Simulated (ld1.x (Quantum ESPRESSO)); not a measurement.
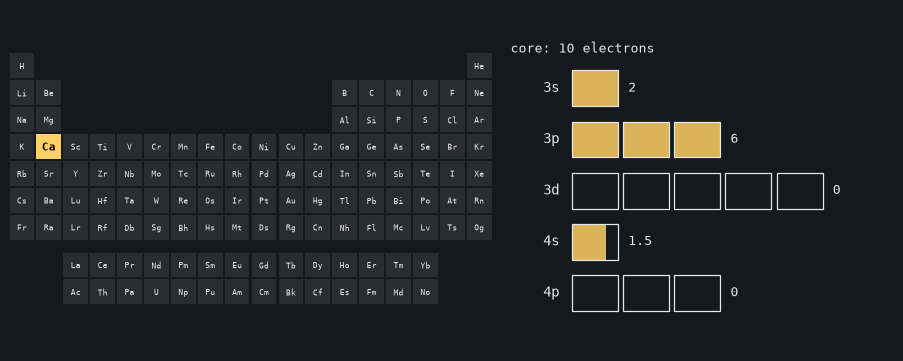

Fig. 1: Left, the place of calcium in the periodic table; right, the valence shells of the reference configuration: a box for each of the 2l + 1 orbitals, shaded by the share of the shell that is filled, with the electron count at the right.

**Ca: pseudopotential generation (part 1 of 2)**

Calcium (Ca, Z = 20), core [Ne], reference valence 3s2 3p6 3d0 4s1.5 4p0 (an ion of charge +0.5), valence charge 10. Computed at this level: TM potential, PBEsol, non-relativistic, made with ld1.x (Quantum ESPRESSO) 7.5.

Results in brief:

- outcome: generated; the pseudo-atom misses its reference levels by up to 0.64 eV (4s, which has no pseudo-wave of its own); ld1.x warns of wrong node counts
- reference test: the pseudo-atom misses its own reference levels by up to 0.64 eV
- cutoffs needed: 30 Ry and 60 Ry (the cutoffs, on a coarse ladder, from which the occupation-weighted sum of valence levels, in a spherical-Bessel basis at the reference potential, stays within 10 and 1 mRy of its value at 400 Ry); ghost states and empty shells don't enter this sum
- ghost test: no ghost state below the valence levels in the s, p, d, f channels (spherical-Bessel basis up to 400 Ry, 20 bohr box)
- largest excitation error: +905 meV (all-electron minus pseudo) for 3s2 3p6 3d0 4s0 4p0, out of 7 test configurations
- range over which the phases arctan(r u′/u) at the test radius agree within 0.05 rad (a looser test near the poles than one of phase shifts): s: up to about -1.0 Ry; p: up to about -0.6 Ry; d: up to about 0.3 Ry; f: up to about 3.5 Ry
- hardware: 1 CPU thread, shared host
- wall time: 2.1 s

Notes:

An excitation error of 905 meV in its own tests makes this a poorly transferable potential. ld1.x warns that it found 1 node in place of 0 for 3s and 1 node in place of 0 for 3p. It picks states by counting nodes, so it can end on another state than the one meant. The reference test prints no difference at all for these shells, which can mean that ld1.x kept the all-electron value without solving for the state; the Bessel test puts 3s at −3.6613 Ry against −3.6613 Ry.

Input:
```
 &input
   title='Ca', zed=20., rel=0, dft='PBESOL', iswitch=3,
   config='[Ar] 3d0 4s1.5 4p0 4f-2',
   nld=4, rlderiv=3.30, eminld=-6.0, emaxld=5.0, deld=0.02
 /
 &inputp
   pseudotype=2, tm=.true., lloc=-1, rcloc=3.00,
   nlcc=.true., rcore=0.80,
   file_pseudopw='Ca.UPF', file_wfcaegen='ae.wfc', file_wfcncgen='nc.wfc', file_beta='beta', file_chi='chi'
 /
4
3S  1  0   2.00   0.00  1.75  1.75  0.0
3P  2  1   6.00   0.00  1.90  1.90  0.0
3D  3  2   0.00   0.00  3.05  3.05  0.0
4F  4  3  -2.00   0.40  2.70  2.70  0.0
 &test
   configts(1)='3s2 3p6 3d0 4s1.5 4p0'
 /
```

Input of the test run:
```
 &input
   title='Ca', zed=20., rel=0, dft='PBESOL', iswitch=2,
   config='[Ar] 3d0 4s1.5 4p0 4f-2'
 /
 &test
   file_pseudo='Ca.UPF', nconf=8,
   configts(1)='3s2 3p6 3d0 4s1.5 4p0',
   configts(2)='3s2 3p6 3d0 4s2 4p0',
   configts(3)='3s2 3p6 3d0 4s1 4p0',
   configts(4)='3s2 3p6 3d0 4s0 4p0',
   configts(5)='3s2 3p6 3d0.5 4s1.5 4p0',
   configts(6)='3s2 3p5 3d0 4s2 4p0',
   configts(7)='3s2 3p6 3d1 4s0 4p0',
   configts(8)='3s2 3p6 3d0 4s0 4p1'
 /
```

Command:
```bash
ld1.x < Ca.in > Ca.out
```

The program's output:
```
     Program LD1 v.7.5
     --------------------------- All-electron run ----------------------------

     Ca

     atomic number is 20.00
     dft =PBESOL   lsd =0 sic =0 latt =0  beta=0.20 tr2=1.0E-14
     Exchange-correlation= PBESOL
                           (   1   4  10   8   0   0   0)
     mesh =1169 r(mesh) =  99.90979 a.u. xmin = -7.00 dx = 0.01250
     1 Ry =  13.60569312 eV

     n l     nl                  e(Ry)          e(Ha)          e(eV)
     1 0     1S 1( 2.00)      -288.5530      -144.2765     -3925.9637
     2 0     2S 1( 2.00)       -30.3822       -15.1911      -413.3711
     2 1     2P 1( 6.00)       -24.8050       -12.4025      -337.4896
     3 0     3S 1( 2.00)        -3.6613        -1.8306       -49.8145
     3 1     3P 1( 6.00)        -2.2969        -1.1485       -31.2514
     3 2     3D 1( 0.00)        -0.3752        -0.1876        -5.1051
     4 0     4S 1( 1.50)        -0.4599        -0.2300        -6.2575
     4 1     4P 1( 0.00)        -0.2632        -0.1316        -3.5807

     final scf error:  4.9E-15 reached in  24 iterations

     Etot =   -1352.819796 Ry,    -676.409898 Ha,  -18406.050999 eV

     Ekin =    1351.298370 Ry,     675.649185 Ha,   18385.350938 eV
     Encl =   -3200.143870 Ry,   -1600.071935 Ha,  -43540.175446 eV
     Eh   =     565.719762 Ry,     282.859881 Ha,    7697.009478 eV
     Exc  =     -69.694058 Ry,     -34.847029 Ha,    -948.235970 eV

     normalization and overlap integrals

     s(1S/1S) =  1.000000  <r> =   0.0774  <r2> =    0.0081  r(max) =   0.0506
     s(2S/2S) =  1.000000  <r> =   0.3672  <r2> =    0.1596  r(max) =   0.3025
     s(2P/2P) =  1.000000  <r> =   0.3289  <r2> =    0.1338  r(max) =   0.2477
     s(3S/3S) =  1.000000  <r> =   1.1627  <r2> =    1.5605  r(max) =   1.0043
     s(3P/3P) =  1.000000  <r> =   1.2712  <r2> =    1.9068  r(max) =   1.0558
     s(3D/3D) =  1.000000  <r> =   2.1010  <r2> =    5.9522  r(max) =   1.2577
     s(4S/4S) =  1.000000  <r> =   3.8031  <r2> =   16.4518  r(max) =   3.2929
     s(4P/4P) =  1.000000  <r> =   4.7664  <r2> =   25.9871  r(max) =   4.0725

     ------------------------ End of All-electron run ------------------------

     --------------------- Generating NC pseudopotential ---------------------

      Generating local potential from pseudized AE potential:
      Matching radius rcloc =   3.0000

      Local pseudo, rcloc= 3.017 Estimated cut-off energy=     2.50 Ry

      Computing core charge for nlcc:

       r > 0.80 : true rho core
       r < 0.80 : rho core = a sin(br)/r    a=   3.12  b=   3.43

      Integrated core pseudo-charge :   2.35

      Wfc   3S  rcut= 1.741  Using Troullier-Martins method

      Wfc   3P  rcut= 1.924  Using Troullier-Martins method

      Wfc   3D  rcut= 3.017  Using Troullier-Martins method

      Wfc   4F  rcut= 2.730  Using Troullier-Martins method

     ------------------- End of pseudopotential generation -------------------

     --------------------------- All-electron run ----------------------------

     Ca

     atomic number is 20.00
     dft =PBESOL   lsd =0 sic =0 latt =0  beta=0.20 tr2=1.0E-14
     Exchange-correlation= PBESOL
                           (   1   4  10   8   0   0   0)
     mesh =1169 r(mesh) =  99.90979 a.u. xmin = -7.00 dx = 0.01250
     1 Ry =  13.60569312 eV

     n l     nl                  e(Ry)          e(Ha)          e(eV)
     1 0     1S 1( 2.00)      -288.5530      -144.2765     -3925.9637
     2 0     2S 1( 2.00)       -30.3822       -15.1911      -413.3711
     2 1     2P 1( 6.00)       -24.8050       -12.4025      -337.4896
     3 0     3S 1( 2.00)        -3.6613        -1.8306       -49.8145
     3 1     3P 1( 6.00)        -2.2969        -1.1485       -31.2514
     3 2     3D 1( 0.00)        -0.3752        -0.1876        -5.1051
     4 0     4S 1( 1.50)        -0.4599        -0.2300        -6.2575
     4 1     4P 1( 0.00)        -0.2632        -0.1316        -3.5807

     final scf error:  4.9E-15 reached in  24 iterations

     Etot =   -1352.819796 Ry,    -676.409898 Ha,  -18406.050999 eV

     Ekin =    1351.298370 Ry,     675.649185 Ha,   18385.350938 eV
     Encl =   -3200.143870 Ry,   -1600.071935 Ha,  -43540.175446 eV
     Eh   =     565.719762 Ry,     282.859881 Ha,    7697.009478 eV
     Exc  =     -69.694058 Ry,     -34.847029 Ha,    -948.235970 eV

     normalization and overlap integrals

     s(1S/1S) =  1.000000  <r> =   0.0774  <r2> =    0.0081  r(max) =   0.0506
     s(2S/2S) =  1.000000  <r> =   0.3672  <r2> =    0.1596  r(max) =   0.3025
     s(2P/2P) =  1.000000  <r> =   0.3289  <r2> =    0.1338  r(max) =   0.2477
     s(3S/3S) =  1.000000  <r> =   1.1627  <r2> =    1.5605  r(max) =   1.0043
     s(3P/3P) =  1.000000  <r> =   1.2712  <r2> =    1.9068  r(max) =   1.0558
     s(3D/3D) =  1.000000  <r> =   2.1010  <r2> =    5.9522  r(max) =   1.2577
     s(4S/4S) =  1.000000  <r> =   3.8031  <r2> =   16.4518  r(max) =   3.2929
     s(4P/4P) =  1.000000  <r> =   4.7664  <r2> =   25.9871  r(max) =   4.0725

     ------------------------ End of All-electron run ------------------------

     Computing logarithmic derivative in   3.31361

       Warning: n=1, l=0 expected 0 nodes, found 1
       Setting wfc to zero for this iteration
       (This warning will only be printed once per wavefunction)

       Warning: n=2, l=1 expected 0 nodes, found 1
       Setting wfc to zero for this iteration
       (This warning will only be printed once per wavefunction)

     Computing logarithmic derivative in   3.31361
     Computing the partial wave expansion
     R is outside the sphere for l=    0 j= 0.00
     R is outside the sphere for l=    1 j= 0.00
     R is outside the sphere for l=    2 j= 0.00
     R is outside the sphere for l=    3 j= 0.00

     ---------------------- Testing the pseudopotential ----------------------

     Ca

     atomic number is 20.00   valence charge is 10.00
     dft =PBESOL   lsd =0 sic =0 latt =0  beta=0.20 tr2=1.0E-14
     mesh =1169 r(mesh) =  99.90979 xmin = -7.00 dx = 0.01250

     n l     nl             e AE (Ry)        e PS (Ry)    De AE-PS (Ry)
     1 0     3S   1( 2.00)       -3.66130       -3.66130        0.00000
     2 1     3P   1( 6.00)       -2.29693       -2.29693        0.00000
     3 2     3D   1( 0.00)       -0.37522       -0.37522        0.00000
     2 0     4S   1( 1.50)       -0.45992       -0.41317       -0.04675  !
     3 1     4P   1( 0.00)       -0.26318       -0.24344       -0.01973  !

     eps = 8.6E-15  iter =  9

     Etot =   -1352.819796 Ry,    -676.409898 Ha,  -18406.050999 eV
     Etotps =   -74.286318 Ry,     -37.143159 Ha,   -1010.716852 eV

     Ekin =      24.833516 Ry,      12.416758 Ha,     337.877192 eV
     Encl =    -112.058555 Ry,     -56.029278 Ha,   -1524.634317 eV
     Ehrt =      53.654006 Ry,      26.827003 Ha,     729.999944 eV
     Ecxc =     -11.829525 Ry,      -5.914762 Ha,    -160.948881 eV
     (Ecc =      -1.443798 Ry,      -0.721899 Ha,     -19.643868 eV)
     Epseu=     -28.885760 Ry,     -14.442880 Ha,    -393.010790 eV

     ---------------------- End of pseudopotential test ----------------------
```

Output of the test run (extracts):
```
     ---------------------- Testing the pseudopotential ----------------------

     Ca

     atomic number is 20.00   valence charge is 10.00
     dft =PBESOL   lsd =0 sic =0 latt =0  beta=0.20 tr2=1.0E-14
     mesh =1169 r(mesh) =  99.90979 xmin = -7.00 dx = 0.01250

     n l     nl             e AE (Ry)        e PS (Ry)    De AE-PS (Ry)
     1 0     3S   1( 2.00)       -3.66130       -3.66130        0.00000
     2 1     3P   1( 6.00)       -2.29693       -2.29693        0.00000
     3 2     3D   1( 0.00)       -0.37522       -0.37522        0.00000
     2 0     4S   1( 1.50)       -0.45992       -0.41317       -0.04675  !
     3 1     4P   1( 0.00)       -0.26318       -0.24344       -0.01973  !

     eps = 9.0E-15  iter =  9

     Etot =   -1352.819796 Ry,    -676.409898 Ha,  -18406.051000 eV
     Etotps =   -74.286318 Ry,     -37.143159 Ha,   -1010.716845 eV

     Ekin =      24.833516 Ry,      12.416758 Ha,     337.877198 eV
     Encl =    -112.058555 Ry,     -56.029278 Ha,   -1524.634314 eV
     Ehrt =      53.654006 Ry,      26.827003 Ha,     729.999941 eV
     Ecxc =     -11.829525 Ry,      -5.914762 Ha,    -160.948881 eV
     (Ecc =      -1.443798 Ry,      -0.721899 Ha,     -19.643868 eV)
     Epseu=     -28.885760 Ry,     -14.442880 Ha,    -393.010789 eV

     ---------------------- End of pseudopotential test ----------------------

     ---------------------- Testing the pseudopotential ----------------------

     Ca

     atomic number is 20.00   valence charge is 10.00
     dft =PBESOL   lsd =0 sic =0 latt =0  beta=0.20 tr2=1.0E-14
     mesh =1169 r(mesh) =  99.90979 xmin = -7.00 dx = 0.01250

     n l     nl             e AE (Ry)        e PS (Ry)    De AE-PS (Ry)
     1 0     3S   1( 2.00)       -3.42157       -3.43768        0.01611  !
     2 1     3P   1( 6.00)       -2.05804       -2.07399        0.01596  !
     3 2     3D   1( 0.00)       -0.15278       -0.16340        0.01062  !
     2 0     4S   1( 2.00)       -0.27569       -0.23477       -0.04093  !
     3 1     4P   1( 0.00)       -0.10308       -0.08618       -0.01690  !

     eps = 1.1E-15  iter = 17

     Etot =   -1353.003128 Ry,    -676.501564 Ha,  -18408.545359 eV
     Etotps =   -74.447576 Ry,     -37.223788 Ha,   -1012.910876 eV
     dEtot_ae =      -0.183332 Ry
     dEtot_ps =      -0.161258 Ry,   Delta E=      -0.022074 Ry

     Ekin =      24.892495 Ry,      12.446247 Ha,     338.679642 eV
     Encl =    -114.250742 Ry,     -57.125371 Ha,   -1554.460531 eV
     Ehrt =      55.779754 Ry,      27.889877 Ha,     758.922219 eV
     Ecxc =     -11.991223 Ry,      -5.995611 Ha,    -163.148895 eV
     (Ecc =      -1.443798 Ry,      -0.721899 Ha,     -19.643868 eV)
     Epseu=     -28.877861 Ry,     -14.438930 Ha,    -392.903310 eV

     ---------------------- End of pseudopotential test ----------------------

     ---------------------- Testing the pseudopotential ----------------------

     Ca

     atomic number is 20.00   valence charge is 10.00
     dft =PBESOL   lsd =0 sic =0 latt =0  beta=0.20 tr2=1.0E-14
     mesh =1169 r(mesh) =  99.90979 xmin = -7.00 dx = 0.01250

     n l     nl             e AE (Ry)        e PS (Ry)    De AE-PS (Ry)
     1 0     3S   1( 2.00)       -3.92782       -3.91098       -0.01684  !
     2 1     3P   1( 6.00)       -2.56216       -2.54555       -0.01661  !
     3 2     3D   1( 0.00)       -0.62189       -0.61064       -0.01126  !
     2 0     4S   1( 1.00)       -0.65471       -0.60675       -0.04795  !
     3 1     4P   1( 0.00)       -0.43527       -0.41816       -0.01711  !

     eps = 9.3E-16  iter = 12

     Etot =   -1352.541438 Ry,    -676.270719 Ha,  -18402.263748 eV
     Etotps =   -74.031875 Ry,     -37.015938 Ha,   -1007.254977 eV
     dEtot_ae =       0.278358 Ry
     dEtot_ps =       0.254443 Ry,   Delta E=       0.023915 Ry

     Ekin =      24.740610 Ry,      12.370305 Ha,     336.613145 eV
     Encl =    -109.615009 Ry,     -54.807504 Ha,   -1491.388173 eV
     Ehrt =      51.393153 Ry,      25.696577 Ha,     699.239469 eV
     Ecxc =     -11.651778 Ry,      -5.825889 Ha,    -158.530515 eV
     (Ecc =      -1.443798 Ry,      -0.721899 Ha,     -19.643868 eV)
     Epseu=     -28.898851 Ry,     -14.449426 Ha,    -393.188903 eV

     ---------------------- End of pseudopotential test ----------------------

     ---------------------- Testing the pseudopotential ----------------------

     Ca

     atomic number is 20.00   valence charge is 10.00
     dft =PBESOL   lsd =0 sic =0 latt =0  beta=0.20 tr2=1.0E-14
     mesh =1169 r(mesh) =  99.90979 xmin = -7.00 dx = 0.01250

     n l     nl             e AE (Ry)        e PS (Ry)    De AE-PS (Ry)
     1 0     3S   1( 2.00)       -4.52966       -4.47209       -0.05756  !
     2 1     3P   1( 6.00)       -3.15929       -3.10326       -0.05603  !
     3 2     3D   1( 0.00)       -1.17535       -1.13636       -0.03900  !
     2 0     4S   1( 0.00)       -1.04942       -1.02267       -0.02674  !
     3 1     4P   1( 0.00)       -0.77303       -0.80064        0.02761  !

     eps = 1.3E-15  iter =  7

     Etot =   -1351.686370 Ry,    -675.843185 Ha,  -18390.629944 eV
     Etotps =   -73.219405 Ry,     -36.609702 Ha,    -996.200754 eV
     dEtot_ae =       1.133427 Ry
     dEtot_ps =       1.066913 Ry,   Delta E=       0.066514 Ry

     Ekin =      24.458382 Ry,      12.229191 Ha,     332.773246 eV
     Encl =    -104.133863 Ry,     -52.066932 Ha,   -1416.813386 eV
     Ehrt =      46.676312 Ry,      23.338156 Ha,     635.063579 eV
     Ecxc =     -11.275949 Ry,      -5.637974 Ha,    -153.417101 eV
     (Ecc =      -1.443798 Ry,      -0.721899 Ha,     -19.643868 eV)
     Epseu=     -28.944287 Ry,     -14.472144 Ha,    -393.807091 eV

     ---------------------- End of pseudopotential test ----------------------

     ---------------------- Testing the pseudopotential ----------------------

     Ca

     atomic number is 20.00   valence charge is 10.00
     dft =PBESOL   lsd =0 sic =0 latt =0  beta=0.20 tr2=1.0E-14
     mesh =1169 r(mesh) =  99.90979 xmin = -7.00 dx = 0.01250

     n l     nl             e AE (Ry)        e PS (Ry)    De AE-PS (Ry)
     1 0     3S   1( 2.00)       -3.30687       -3.30637       -0.00050
     2 1     3P   1( 6.00)       -1.95005       -1.94831       -0.00174
     3 2     3D   1( 0.50)       -0.08607       -0.08529       -0.00078
     2 0     4S   1( 1.50)       -0.25022       -0.21063       -0.03959  !
     3 1     4P   1( 0.00)       -0.09082       -0.07432       -0.01650  !

     eps = 4.6E-15  iter = 16

     Etot =   -1352.930192 Ry,    -676.465096 Ha,  -18407.553012 eV
     Etotps =   -74.397162 Ry,     -37.198581 Ha,   -1012.224960 eV
     dEtot_ae =      -0.110396 Ry
     dEtot_ps =      -0.110844 Ry,   Delta E=       0.000448 Ry

     Ekin =      25.674003 Ry,      12.837001 Ha,     349.312600 eV
     Encl =    -115.466473 Ry,     -57.733236 Ha,   -1571.001393 eV
     Ehrt =      56.913378 Ry,      28.456689 Ha,     774.345954 eV
     Ecxc =     -12.121348 Ry,      -6.060674 Ha,    -164.919337 eV
     (Ecc =      -1.443798 Ry,      -0.721899 Ha,     -19.643868 eV)
     Epseu=     -29.396722 Ry,     -14.698361 Ha,    -399.962784 eV

     ---------------------- End of pseudopotential test ----------------------

     ---------------------- Testing the pseudopotential ----------------------

     Ca

     atomic number is 20.00   valence charge is 10.00
     dft =PBESOL   lsd =0 sic =0 latt =0  beta=0.20 tr2=1.0E-14
     mesh =1169 r(mesh) =  99.90979 xmin = -7.00 dx = 0.01250

     n l     nl             e AE (Ry)        e PS (Ry)    De AE-PS (Ry)
     1 0     3S   1( 2.00)       -4.45684       -4.51158        0.05474  !
     2 1     3P   1( 5.00)       -3.06150       -3.10658        0.04508  !
     3 2     3D   1( 0.00)       -1.01276       -0.99664       -0.01612  !
     2 0     4S   1( 2.00)       -0.79736       -0.72080       -0.07656  !
     3 1     4P   1( 0.00)       -0.53575       -0.49251       -0.04324  !

     eps = 4.1E-15  iter = 11

     Etot =   -1350.456123 Ry,    -675.228062 Ha,  -18373.891587 eV
     Etotps =   -71.868856 Ry,     -35.934428 Ha,    -977.825594 eV
     dEtot_ae =       2.363673 Ry
     dEtot_ps =       2.417462 Ry,   Delta E=      -0.053789 Ry

     Ekin =      23.026618 Ry,      11.513309 Ha,     313.293092 eV
     Encl =    -104.494820 Ry,     -52.247410 Ha,   -1421.724448 eV
     Ehrt =      46.676889 Ry,      23.338445 Ha,     635.071428 eV
     Ecxc =     -10.939692 Ry,      -5.469846 Ha,    -148.842097 eV
     (Ecc =      -1.443798 Ry,      -0.721899 Ha,     -19.643868 eV)
     Epseu=     -26.137850 Ry,     -13.068925 Ha,    -355.623568 eV

     ---------------------- End of pseudopotential test ----------------------
```

(Continued in part 2.)
